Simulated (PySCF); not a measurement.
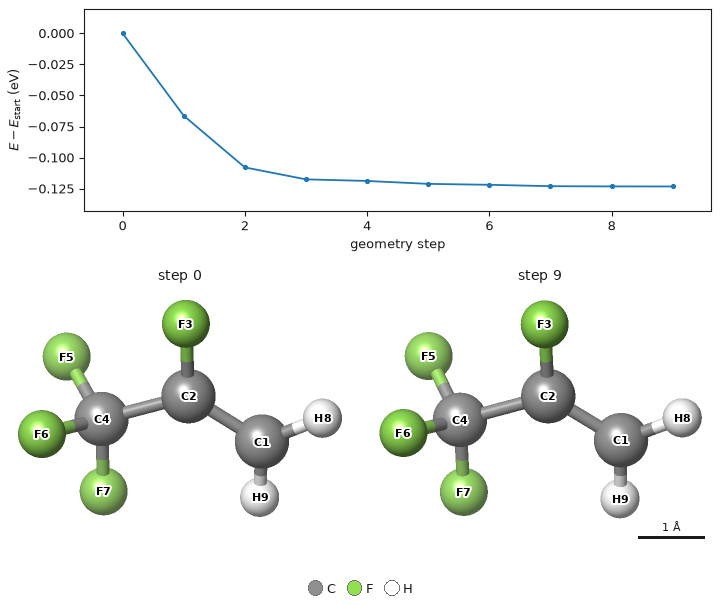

First and last geometry of a relaxation of C3H2F4, with the history of the run. The picture is a ball-and-stick view, seen at a tilt.

The start comes from GFN2-xTB. Its atoms were then displaced at random by about 0.01 Å.

Method: PBE0-D3(BJ)/def2-SVP geometry optimisation, gas phase (PySCF 2.14.0, density-fitted response routines). 

> Read the history and describe the run.

It converged. The energy falls by 0.123 eV in 9 geometry steps. The largest move after the best rigid fit is that of C4, 0.035 Å. Largest moves by element: C 0.035 Å, F 0.034 Å, H 0.027 Å. Among the contacts that change: C1–H9 1.050 → 1.089 Å, C2–C4 1.476 → 1.507 Å, C4–F5 1.356 → 1.332 Å, C4–F7 1.349 → 1.330 Å. Among the angles between lasting bonds that change: C2–C4–F6 114.0° → 110.8°, F5–C4–F7 105.2° → 108.3°, C2–C4–F5 113.3° → 110.7°. The run took 33 s on 1 thread of Arm Neoverse V2 (shared host).
